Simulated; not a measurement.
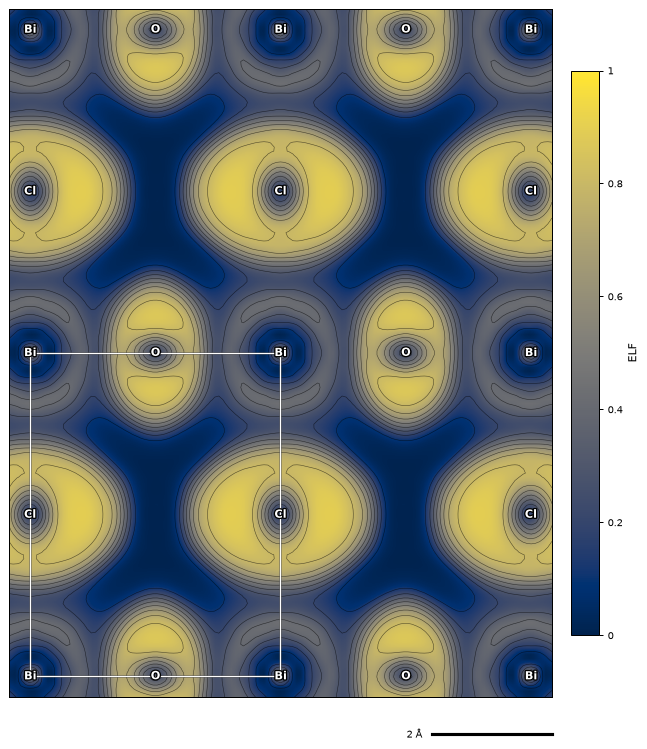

BiClO2. Electron localisation function on the (010) plane of the conventional cell.

Space group P4/mmm; a structure generated by program, which may or may not match a known phase.

The calculation used an electronic-structure code, DFT PBE, scalar-relativistic, plane waves, PAW.

In a PAW calculation such maps are meaningful between the atoms, not at the nuclei.

**Read the bonding off the picture.**

The section cuts through Bi, Cl and O sites.
Bi–O (2.08 Å): the ELF peaks at about 0.70 in the valence shell of O, 0.5 Å from its nucleus, and drops to about 0.25 between the two atoms (no shared electron pair shows on this line).
Bi–Cl (2.69 Å): the ELF is about 0.30 at the midpoint; no shared electron pair shows on this line.
The ELF also peaks beside O and Cl, away from the bonds: lone-pair regions.

Run time: the PBE cell relaxation behind this (4 atoms in its input) took 3.3 min on one thread of Arm Neoverse V1, with a peak memory of 0.56 GiB. The host was shared, and the program was a development build.
